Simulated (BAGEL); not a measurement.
# C4F6 (SMILES FC1=C(F)C(F)(F)C1(F)F), step by step

Aim: a single-point energy (HF/cc-pVDZ), then a single-point energy (NEVPT2(2,2)/cc-pVDZ) of C4F6. 

The results are computed with BAGEL 1.2.2.

### 1 The structure to begin with

The species is C4F6 (10 atoms), meant as a singlet with charge 0. SMILES: `FC1=C(F)C(F)(F)C1(F)F`. The F1–C2 distance was set to 2.081 Å, away from the relaxed value. At this shape a bond of the SMILES string is far longer than usual.

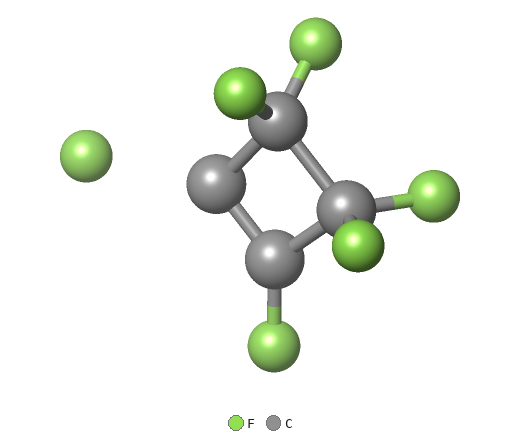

Viewed from a chosen angle; fluorine green, carbon grey.

### 2 A single-point energy at HF/cc-pVDZ (density fitting with svp-jkfit) (run 1)

calc.json reads:

```json
{ "bagel" : [

{
  "title" : "molecule",
  "basis" : "cc-pvdz.json",
  "df_basis" : "svp-jkfit",
  "angstrom" : true,
  "geometry" : [
    { "atom" : "F", "xyz" : [      -0.062868,      -3.040058,       1.055578 ] },
    { "atom" : "C", "xyz" : [      -0.087540,      -1.109800,       0.277030 ] },
    { "atom" : "C", "xyz" : [      -0.606330,      -0.538520,      -0.811440 ] },
    { "atom" : "F", "xyz" : [      -1.305940,      -0.957560,      -1.825060 ] },
    { "atom" : "C", "xyz" : [      -0.097240,       0.828870,      -0.479530 ] },
    { "atom" : "F", "xyz" : [      -1.021680,       1.768480,      -0.236800 ] },
    { "atom" : "F", "xyz" : [       0.801770,       1.353470,      -1.323900 ] },
    { "atom" : "C", "xyz" : [       0.512470,       0.157580,       0.799350 ] },
    { "atom" : "F", "xyz" : [       0.026610,       0.614420,       1.961950 ] },
    { "atom" : "F", "xyz" : [       1.849980,       0.199290,       0.874760 ] }
  ]
},

{
  "title" : "hf"
},

{
  "title" : "print",
  "file" : "orbitals.molden",
  "orbitals" : true
}

]}
```

The basis set cc-pVDZ is read from a file made from the Basis Set Exchange's data (not shown).

On the command line:

```bash
$ BAGEL_NUM_THREADS=1 BAGEL calc.json > calc.out
```

Output:

```text
* using 1 threads per process

  ===============================================================
  ===============================================================

  *** Geometry ***

  { "atom" : "F", "xyz" : [     -0.118803,     -5.744877,      1.994753 ] },
  { "atom" : "C", "xyz" : [     -0.165427,     -2.097218,      0.523511 ] },
  { "atom" : "C", "xyz" : [     -1.145798,     -1.017655,     -1.533399 ] },
  { "atom" : "F", "xyz" : [     -2.467869,     -1.809526,     -3.448864 ] },
  { "atom" : "C", "xyz" : [     -0.183757,      1.566337,     -0.906180 ] },
  { "atom" : "F", "xyz" : [     -1.930695,      3.341943,     -0.447487 ] },
  { "atom" : "F", "xyz" : [      1.515126,      2.557688,     -2.501808 ] },
  { "atom" : "C", "xyz" : [      0.968428,      0.297783,      1.510553 ] },
  { "atom" : "F", "xyz" : [      0.050286,      1.161086,      3.707548 ] },
  { "atom" : "F", "xyz" : [      3.495956,      0.376604,      1.653057 ] },

  Number of auxiliary basis functions:      762

  Since a DF basis is specified, we compute 2- and 3-index integrals:
    o Being stored without compression. Storage requirement is 0.119 GB

  Number of basis functions:      140
  Number of electrons      :       78

    * METHOD: MOLECULE                             0.80

  *** RHF ***

  === Nuclear Repulsion ===
   572.6695186233

      * DIIS with orbital gradients will be used.

  === RHF iteration (cc-pvdz.json) ===
      0       -747.20018484          0.01687081           0.46
      1       -747.13960181          0.02069442           0.46
      2       -747.85719432          0.00274804           0.46
      3       -747.87069789          0.00140202           0.46
      4       -747.87622607          0.00031768           0.45
      5       -747.87661711          0.00011249           0.46
      6       -747.87668159          0.00004775           0.46
      7       -747.87669536          0.00001753           0.45
      8       -747.87669659          0.00000825           0.46
      9       -747.87669685          0.00000348           0.46
     10       -747.87669688          0.00000144           0.46
     11       -747.87669689          0.00000088           0.46
     12       -747.87669689          0.00000036           0.46
     13       -747.87669689          0.00000021           0.46
     14       -747.87669689          0.00000012           0.46
     15       -747.87669689          0.00000007           0.46
     16       -747.87669689          0.00000003           0.46
     17       -747.87669689          0.00000002           0.46
     18       -747.87669689          0.00000001           0.46
    * SCF iteration converged.

    * Permanent dipole moment:
           (    0.261198,    -0.844422,     0.760703) a.u.

    * METHOD: HF                                   9.35

    * METHOD: PRINT                                0.03

  ===============================================================
```

Wall time 11 s (1 thread of Arm Neoverse V2, shared host); peak memory 0.36 GiB.

### 3 The energy at NEVPT2(2,2)/cc-pVDZ (density fitting with svp-jkfit) (run 2)

input.json reads:

```json
{ "bagel": [

{
  "title": "molecule",
  "basis": "cc-pvdz.json",
  "df_basis": "svp-jkfit",
  "angstrom": true,
  "geometry": [
    { "atom": "F", "xyz": [      -0.062868,      -3.040058,       1.055578 ] },
    { "atom": "C", "xyz": [      -0.087540,      -1.109800,       0.277030 ] },
    { "atom": "C", "xyz": [      -0.606330,      -0.538520,      -0.811440 ] },
    { "atom": "F", "xyz": [      -1.305940,      -0.957560,      -1.825060 ] },
    { "atom": "C", "xyz": [      -0.097240,       0.828870,      -0.479530 ] },
    { "atom": "F", "xyz": [      -1.021680,       1.768480,      -0.236800 ] },
    { "atom": "F", "xyz": [       0.801770,       1.353470,      -1.323900 ] },
    { "atom": "C", "xyz": [       0.512470,       0.157580,       0.799350 ] },
    { "atom": "F", "xyz": [       0.026610,       0.614420,       1.961950 ] },
    { "atom": "F", "xyz": [       1.849980,       0.199290,       0.874760 ] }
  ]
},

{ "title": "hf" },

{ "title": "nevpt2", "nstate": 1, "nact": 2, "nclosed": 38, "active": [38, 40], "maxiter": 200, "natocc": true, "ncore": 10 },

{ "title": "print", "file": "orbitals.molden", "orbitals": true }

]}
```

The basis set cc-pVDZ is read from a file made from the Basis Set Exchange's data (not shown).

On the command line:

```bash
$ BAGEL_NUM_THREADS=1 BAGEL input.json > input.out
```

Output:

```text
* using 1 threads per process

  ===============================================================
  ===============================================================

  *** Geometry ***

  { "atom" : "F", "xyz" : [     -0.118803,     -5.744877,      1.994753 ] },
  { "atom" : "C", "xyz" : [     -0.165427,     -2.097218,      0.523511 ] },
  { "atom" : "C", "xyz" : [     -1.145798,     -1.017655,     -1.533399 ] },
  { "atom" : "F", "xyz" : [     -2.467869,     -1.809526,     -3.448864 ] },
  { "atom" : "C", "xyz" : [     -0.183757,      1.566337,     -0.906180 ] },
  { "atom" : "F", "xyz" : [     -1.930695,      3.341943,     -0.447487 ] },
  { "atom" : "F", "xyz" : [      1.515126,      2.557688,     -2.501808 ] },
  { "atom" : "C", "xyz" : [      0.968428,      0.297783,      1.510553 ] },
  { "atom" : "F", "xyz" : [      0.050286,      1.161086,      3.707548 ] },
  { "atom" : "F", "xyz" : [      3.495956,      0.376604,      1.653057 ] },

  Number of auxiliary basis functions:      762

  Since a DF basis is specified, we compute 2- and 3-index integrals:
    o Being stored without compression. Storage requirement is 0.119 GB

  Number of basis functions:      140
  Number of electrons      :       78

    * METHOD: MOLECULE                             0.81

  *** RHF ***

  === Nuclear Repulsion ===
   572.6695186233

      * DIIS with orbital gradients will be used.

  === RHF iteration (cc-pvdz.json) ===
      0       -747.20018484          0.01687081           0.46
      1       -747.13960181          0.02069442           0.46
      2       -747.85719432          0.00274804           0.46
      3       -747.87069789          0.00140202           0.46
      4       -747.87622607          0.00031768           0.46
      5       -747.87661711          0.00011249           0.46
      6       -747.87668159          0.00004775           0.46
      7       -747.87669536          0.00001753           0.46
      8       -747.87669659          0.00000825           0.46
      9       -747.87669685          0.00000348           0.46
     10       -747.87669688          0.00000144           0.46
     11       -747.87669689          0.00000088           0.46
     12       -747.87669689          0.00000036           0.46
     13       -747.87669689          0.00000021           0.46
     14       -747.87669689          0.00000012           0.46
     15       -747.87669689          0.00000007           0.46
     16       -747.87669689          0.00000003           0.46
     17       -747.87669689          0.00000002           0.46
     18       -747.87669689          0.00000001           0.46
    * SCF iteration converged.

    * Permanent dipole moment:
           (    0.261198,    -0.844422,     0.760703) a.u.

    * METHOD: HF                                   9.42

    * freezing 10 orbitals
  ---------------------------
      CASSCF calculation
  ---------------------------

    ==== Active orbitals : =====
         Orbital 38
         Orbital 40
    ============================

    * nstate   :      1
    * nclosed  :     38
    * nact     :      2
    * nvirt    :    100
  === CASSCF iteration (cc-pvdz.json) ===

    * Using the second-order algorithm

      0  0      -747.91148224     3.66e-03      0.09

      1  0      -747.94891562     2.39e-03      2.53

      2  0      -747.95816712     1.09e-03      2.75

      3  0      -747.95902224     4.89e-04      2.76

      4  0      -747.95914219     1.89e-04      2.80

      5  0      -747.95915905     7.02e-05      2.77

      6  0      -747.95916135     2.59e-05      2.80

      7  0      -747.95916167     9.51e-06      2.77

      8  0      -747.95916171     3.49e-06      2.80

      9  0      -747.95916171     1.28e-06      2.76

     10  0      -747.95916172     4.70e-07      2.80

     11  0      -747.95916172     1.72e-07      2.50

     12  0      -747.95916172     6.33e-08      2.42

     13  0      -747.95916172     2.32e-08      2.10

     14  0      -747.95916172     8.52e-09      2.01

    * Second-order optimization converged. *

     guess   0:   closed 1.                   open ..

  === FCI iteration ===

      0  0      -747.86297377     1.22e-01      0.00
      1  0      -747.94971328     3.43e-02      0.00
      2  0 *    -747.95916172     2.79e-16      0.00

     * ci vector, state   0, <S^2> = 0.0000
       2.     0.9285793547
       .2    -0.3711339139

  === DF-NEVPT2 calculation ===

    * 3-index integral transformation done
    * assembly done

      NEVPT2 correlation energy:   -1.5616137866      1.31

          (+0)     -1.4417495398
          (+0)'    -0.0335248188
          (+1)     -0.0248102902
          (+1)'    -0.0000000000
          (+2)     -0.0009044169
          (-1)     -0.0588129707
          (-1)'     0.0000000000
          (-2)     -0.0018117502

      NEVPT2 total energy:       -749.5207755017

    * METHOD: NEVPT2                              39.73

    * METHOD: PRINT                                0.03

  ===============================================================
```

It took 50 s on 1 thread of Arm Neoverse V2, shared host; peak memory 0.38 GiB.

### 4 Results

```
                                quantity          value
         run 1, HF/cc-pVDZ: total energy  -747.87670 Eh
        run 1, HF/cc-pVDZ: dipole moment         2.96 D
          run 1, HF/cc-pVDZ: HOMO energy      -13.67 eV
          run 1, HF/cc-pVDZ: LUMO energy       -0.84 eV
        run 1, HF/cc-pVDZ: HOMO–LUMO gap       12.83 eV
run 2, NEVPT2(2,2)/cc-pVDZ: total energy  -749.52078 Eh
```
